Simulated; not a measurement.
## WS₂: single-point calculation

System: WS₂ (Cm, 3 atoms in the cell).
Method: DFT, HSE06, plane waves, PAW (unnamed code).

The structure was built on a prototype by a generator. The run did not end well. The geometry comes from this level: r2scan-rvv10 (a point of a series of strains). It belongs to a series of runs on one base structure; here: uniaxial_x strain -3.9%.

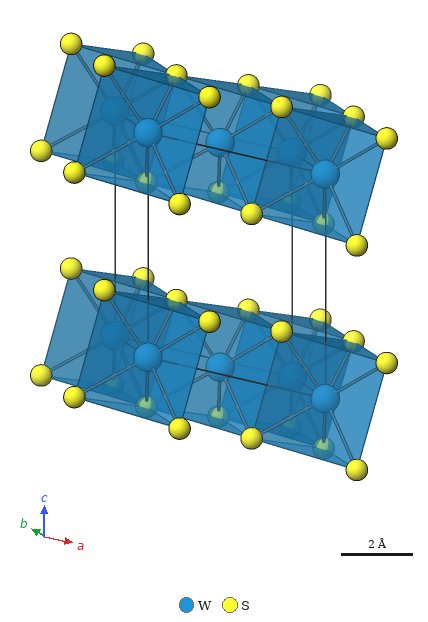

*The input geometry (polyhedral view of the cell 2 times as large as that of the calculation, set on its symmetry axes, seen slightly off an axis; polyhedra are completed across the faces of the cell).*

## Outcome

| quantity | value |
| --- | --- |
| outcome | stopped at the time limit |
| space group (tolerance 0.01 Å) | Cm (8) |
| hardware | 4 threads of an x86-64 CPU, shared host |
| wall time | 64 s (CPU time 3 min) |
| peak memory | 2.4 GiB |

The run was cut off by its time limit, so the output is incomplete. Warnings of the run: the exchange loop's threshold is looser than advised for the stress; the SCF threshold is looser than advised for the printed stress.

## Input file
```yaml
crystal:
  lattice:
    - [1.5243542974, 0.915612114, 6.2374687378]
    - [-1.5243542974, 0.915612114, 6.2374687378]
    - [0.0, -1.8312242279, 6.2374687378]
  atoms:
    - { symbol: W, position: [0.0014330697, 0.0014330697, -0.002907581] }
    - { symbol: S, position: [0.4170472751, 0.4170472751, 0.4195516138] }
    - { symbol: S, position: [0.2481863219, 0.2481863219, 0.250022634] }
kpoints:
  mp_grid: { grid: [6, 6, 6] }
  band_path:
    path:
      - [0.0, 0.0, 0.0]
      - [-0.5, -0.5, -0.5]
      - [-0.5, -0.1810319778, -0.8189680222]
      - [-0.1810319778, 0.1810319778, -0.5]
      - [0.0, 0.0, -0.5]
      - [0.0, 0.3405159889, -0.3405159889]
      - [-0.3405159889, 0.0, -0.6594840111]
      - [-0.5, 0.0, -0.5]
      - [-0.16292878, 0.16292878, -0.5]
      - [-0.177083, 0.179688, 0.0]
    npoints: 1
hamiltonian:
  xc: hse06
scf:
  occupations: { method: fixed }
  n_extra_bands: 4
output:
  forces: true
  stress: true
  eigenvalues: true
```

Run as:
```bash
dft run input.yaml --threads 4 --pin off --max-ram 3686MiB --backend cpu --events-out ev --progress --plain --runs-dir out
```

## Log
```
Warning: output.stress: scf.convergence.dr2_threshold = 1e-7 eV (the SCF's general default) is looser than the 3e-10 eV advised for a printed stress (1e-10 eV for each atom of the cell: 3). What an SCF threshold leaves in a stress goes as its square root, and in the free energy as the threshold itself, and one threshold admits the most on a small cell: of the crystals measured, under no hybrid functional and no lock of the moments, on runs that ended without the residual-converged pass, on stresses that held no estimate of that error, the worst erred by over 100 MPa in a component at 1e-7 eV an atom and by under 5 at 1e-10. Set scf.convergence.dr2_threshold to 3e-10 eV or tighter. The threshold is an SCF's pass mark: one that does not reach it within its budget of iterations ends unconverged, or closes short of it on a stop that the run arms, and scf.convergence.dr2_threshold's page says what that costs each kind of run
Warning: output.stress: scf.exx.energy_threshold = 1e-6 eV is looser than the 3e-8 eV advised for a stress under a hybrid functional (1e-8 eV for each atom of the cell: 3). Every SCF of the exchange loop can meet its threshold on dr2 while the loop round them stops early: no threshold on dr2 bounds what that leaves in the stress. Set scf.exx.energy_threshold to 3e-8 eV or tighter. The threshold is the loop's pass mark: a loop that does not reach it within its budget of cycles ends unconverged, and scf.exx.energy_threshold's page has the law
basis.fft_grid_basis auto: the FFT boxes are laid along the combinations [[1, -1, 0], [1, 0, -1], [1, 0, 0]] of the cell's own vectors, 3.049, 3.141 and 6.486 Å long. The dense box has 24×24×45 points. Along the cell's own vectors, as sized, it would have 45×45×45, 3.52 times as many. Of the 2 symmetry operations that the crystal satisfies within crystal.symmetry.tolerance (time reversal apart; of a slab, those that keep its plane) the dense box along the cell's own vectors carries 2, and the one as laid loses 1 of those. basis.fft_grid_basis: typed keeps the cell's own vectors: state it where this run's energies or levels are differenced outside the engine with another run's, or held beside a run that keeps those vectors.
scf.n_extra_bands = 4 over 13 filled bands (N_el = 26.0): the run solves 17 bands
Engine: dft, x86_64-unknown-linux-gnu
Pseudopotentials: kind: paw
Pseudopotential: W, paw, valence charge 14, recommended cutoff 420 eV (normal), W.paw
Pseudopotential: S, paw, valence charge 6, recommended cutoff 420 eV (normal), S.paw
Functional definition: HSE06
  parameter a = 0.25
  parameter omega = 0.11/bohr
  exchange = pbe_x - a*pbe_x_sr(omega) + a*exact_x_sr(omega)
  correlation = pbe_c
davidson cushion auto → on  (no smearing: the cushion is to keep the highest requested band from converging to the state above it; pin scf.eigensolver.cushion to override)
Crystal: 3 atoms, lattice volume = 52.234 Å³
Basis set: ecut = 420 eV, 1005 PW (Γ), FFT grids on a1−a2, a1−a3, a1, exchange–correlation on 48×48×90 points (8 copies of the dense FFT grid, shifted against one another)
Bands: 17, of which v1, the nominal top of the filled ones, is band 13 counted from 1 (12 counted from 0)
Symmetry: 2 space group operations
Space group: Cm (ITA 8), of the structure as read, at distance tolerance 3.7e-5 Å
k-points: 68 of 216 (time reversal used)
Non-local potential: W, projectors of the file, l = 0: 3, l = 1: 2, l = 2: 2, l = 3: 1
Non-local potential: S, projectors of the file, l = 0: 2, l = 1: 2, l = 2: 2
PAW form: soft (Blöchl's): semilocal exchange-correlation on the pseudo side does not see the compensation charge
PAW frozen core: W, regenerated for the run's functional, and the local potential with it (the file was generated under x = pbe(κ = 0.804, μ = 0.2195149727645171), c = pbe(β = 0.06672455060314922))
PAW frozen core: S, regenerated for the run's functional, and the local potential with it (the file was generated under x = pbe(κ = 0.804, μ = 0.2195149727645171), c = pbe(β = 0.06672455060314922))
PAW one-centre angular grid: W, 590 points (default); XC on 64 Gauss nodes
PAW one-centre angular grid: S, 110 points (default); XC on 64 Gauss nodes
Initial density: superposition of atomic densities (neutral atoms: chi_scale 0, normalization atom), corrected by the library's trained network
Initial wavefunctions: pseudopotential atomic-orbital guess
Functional: x = pbe(κ = 0.804, μ = 0.2195149727645171), c = pbe(β = 0.06672455060314922), warm-up for x = pbe(κ = 0.804, μ = 0.2195149727645171) + 0.25 (exact − pbe) at short range (hse, ω = 0.20786987370883472 Å⁻¹), c = pbe(β = 0.06672455060314922); HSE06 as pw.x's `hse` composes it (authors' and Libxc's form: `xc: wpbeh`)
SCF iter   1: F=—  HF=-12191.279832 eV  |F-HF|=—  |Δ(HF+E_count)|=         —  Δρ=6.02e-3  dr2=8.60e-3  ethr=1.77e-3  ⟨swp⟩=5.6  Hψ=5076  notcnv=0
preconditioner: auto → none  [insulator: Δε(μ)=1.075 eV  Ē_g=9.018 eV  n_scr=12 (ndim 8)  ℏωp=21.8 eV  f_vac=0.015]
SCF iter   2: F=—  HF=-12191.283455 eV  |F-HF|=—  |Δ(HF+E_count)|=   3.62e-3  Δρ=3.41e-3  dr2=8.93e-3  ethr=3.31e-5  ⟨swp⟩=3.9  Hψ=3608  notcnv=0
SCF iter   3: F=—  HF=-12191.284329 eV  |F-HF|=—  |Δ(HF+E_count)|=   8.74e-4  Δρ=2.67e-3  dr2=7.60e-3  ethr=3.31e-5  ⟨swp⟩=3.1  Hψ=3060  notcnv=0
iter 4 solved again at ethr=3.71e-7 eV; its pass at ethr=2.92e-5 eV (dr2=9.64e-5 eV) is discarded
SCF iter   4: F=-12191.284256 eV  HF=-12191.284136 eV  |F-HF|=1.19e-4  |Δ(HF+E_count)|=   1.93e-4  Δρ=6.90e-4  dr2=8.95e-5  ethr=3.71e-7  ⟨swp⟩=3.8  Hψ=5927  notcnv=0
SCF 1 stopped early in 4 iterations: F = -12191.284256 eV  dr2 = 8.95e-5
  greatest PAW one-centre occupation: 0.999 electrons in one spin orbital (limit 2), on the W atom at site 0 (counted from 0), in its partial waves of l = 0
Initial density: handed on by an earlier stage of this run
Initial wavefunctions: those handed on with the density
Functional: x = pbe(κ = 0.804, μ = 0.2195149727645171) + 0.25 (exact − pbe) at short range (hse, ω = 0.20786987370883472 Å⁻¹), c = pbe(β = 0.06672455060314922); HSE06 as pw.x's `hse` composes it (authors' and Libxc's form: `xc: wpbeh`)
Exchange kernel: α = 0.2500, screened, ω = 0.2079 Å⁻¹, Wigner–Seitz truncation, v(0) = 1043.8515 eV·Å³, q-mesh 6×6×6, nearest image of the exchange supercell L = 18.29 Å, pair-density grid 18×20×45, without the augmentation charges, whose exchange is taken in its separable form by FFT convolution over the k-point mesh (the finest that the files' search goes to), smooth part of the exact exchange by density-matrix convolution
Frozen-core exchange: fock
SCF iter   1: F=—  HF=-12193.378602 eV  |F-HF|=—  |Δ(HF+E_count)|=         —  Δρ=7.04e-3  dr2=4.57e-2  ethr=3.44e-6  ⟨swp⟩=6.3  Hψ=5728  notcnv=0
preconditioner: auto → none  [insulator: Δε(μ)=1.592 eV  Ē_g=10.496 eV  n_scr=12 (ndim 8)  ℏωp=21.8 eV  f_vac=0.015]
SCF iter   2: F=—  HF=-12193.379884 eV  |F-HF|=—  |Δ(HF+E_count)|=   1.28e-3  Δρ=6.17e-3  dr2=7.56e-2  ethr=3.44e-6  ⟨swp⟩=5.0  Hψ=4912  notcnv=0
SCF iter   3: F=—  HF=-12193.366915 eV  |F-HF|=—  |Δ(HF+E_count)|=   1.30e-2  Δρ=1.90e-3  dr2=1.69e-3  ethr=3.44e-6  ⟨swp⟩=4.3  Hψ=4328  notcnv=0
SCF iter   4: F=—  HF=-12193.372554 eV  |F-HF|=—  |Δ(HF+E_count)|=   5.64e-3  Δρ=1.04e-3  dr2=3.44e-4  ethr=3.44e-6  ⟨swp⟩=3.1  Hψ=3672  notcnv=0
SCF iter   5: F=—  HF=-12193.372447 eV  |F-HF|=—  |Δ(HF+E_count)|=   1.07e-4  Δρ=3.64e-4  dr2=4.11e-5  ethr=1.25e-6  ⟨swp⟩=3.0  Hψ=2986  notcnv=0
SCF iter   6: F=—  HF=-12193.372562 eV  |F-HF|=—  |Δ(HF+E_count)|=   1.15e-4  Δρ=1.33e-4  dr2=8.61e-6  ethr=1.11e-7  ⟨swp⟩=3.3  Hψ=3405  notcnv=0  defer=1
SCF iter   7: F=—  HF=-12193.372561 eV  |F-HF|=—  |Δ(HF+E_count)|=   1.57e-6  Δρ=4.18e-5  dr2=4.41e-6  ethr=3.09e-8  ⟨swp⟩=3.1  Hψ=3244  notcnv=0
SCF iter   8: F=-12193.372560 eV  HF=-12193.372560 eV  |F-HF|=9.56e-8  |Δ(HF+E_count)|=   9.04e-7  Δρ=1.03e-5  dr2=6.11e-7  ethr=1.48e-8  ⟨swp⟩=3.0  Hψ=2921  notcnv=0
SCF 2 stopped early in 8 iterations: F = -12193.372560 eV  dr2 = 6.11e-7
  Residual-converged pass: ⟨swp⟩=4.0  Hψ=3429  notcnv=0  max |occ|·‖R‖ = 6.2e-6 eV (tolerance 6.7e-6 eV)  dr2=6.13e-7  dr2_onsite=2.54e-9  max |Δocc| = 0.0e0
hybrid outer 1: dexx = +6.870e-3 eV, tail = 7.95e-6 eV
Step cancelled. What follows is not a result of the run: it is the report of the last solve that finished, which stopped early after 8 SCF iterations.
Free energy (F): -12193.372560 eV
Frozen-core exchange: fock
Harris-Foulkes:  -12193.372560 eV  (|F-HF|=9.56e-8)
Internal energy: -12193.372560 eV  (E = F + TS)
E sigma→0 (E₀):  -12193.372560 eV
Fermi energy:    11.537031 eV
--- Per-component energies (eV) ---
  E_band       = -223.520102
  E_kinetic    = 667.058893
  E_local      = -1777.501442  (includes V_loc(G=0)·N_el)
  E_nonlocal   = 58.105987
  E_hartree    = 711.193161
  E_xc         = -369.806774
  E_vxc        = -332.053410  (∫ρ·V_xc dr)
  E_exx        = -63.562228  (= α·E_x^exact, valence–valence)
  E_paw        = -9793.903134  (= ΣΔE_a)
  E_vpaw       = -134.401569  (= ΣTr[D̂ρ^β])
  E_aug_tail   = -0.000061  (compensation charges beyond the density's cutoff)
  E_ewald      = -1621.855141
  E_core_change = -3.109535  (= ΣΔE_core)
  E_smearing   = -0.000000  (= −TS)
  E_closure    = 0.007714  (closes the sum)
  Σ components = -12193.372560   (vs F -12193.372560, Δ=0.00e0)
The forces on the atoms of this solve lack the exact exchange's share and are left out.
--- Band table (eV; the first three rows and the last of 68) ---
  k-point 0: bands = ["-66.6794", "-29.6390", "-29.3809", "-29.3025", "-5.8098", "-3.6604", "2.9976", "7.5810", "8.1343", "9.1355", "9.5081", "9.6389", "10.1375", "14.6330", "14.7461"]
  k-point 1: bands = ["-66.6729", "-29.6166", "-29.5058", "-29.3284", "-5.2954", "-3.5165", "3.6212", "6.5104", "7.5890", "8.6335", "8.8363", "9.7278", "10.0897", "13.6478", "14.8734"]
  k-point 2: bands = ["-66.6597", "-29.7484", "-29.5713", "-29.3797", "-4.0656", "-3.1869", "4.1210", "5.3546", "5.8947", "7.8597", "8.8568", "9.3050", "9.6331", "13.9748", "14.6635"]
  k-point 67: bands = ["-66.6794", "-29.6391", "-29.3809", "-29.3025", "-5.5770", "-4.1038", "4.0717", "7.2009", "7.5651", "8.1172", "9.1937", "9.5433", "11.5370", "14.5779", "14.7531"]
End of that report.
Error: SIGTERM received: cancelled by the caller after 1 completed hybrid outer cycles
```
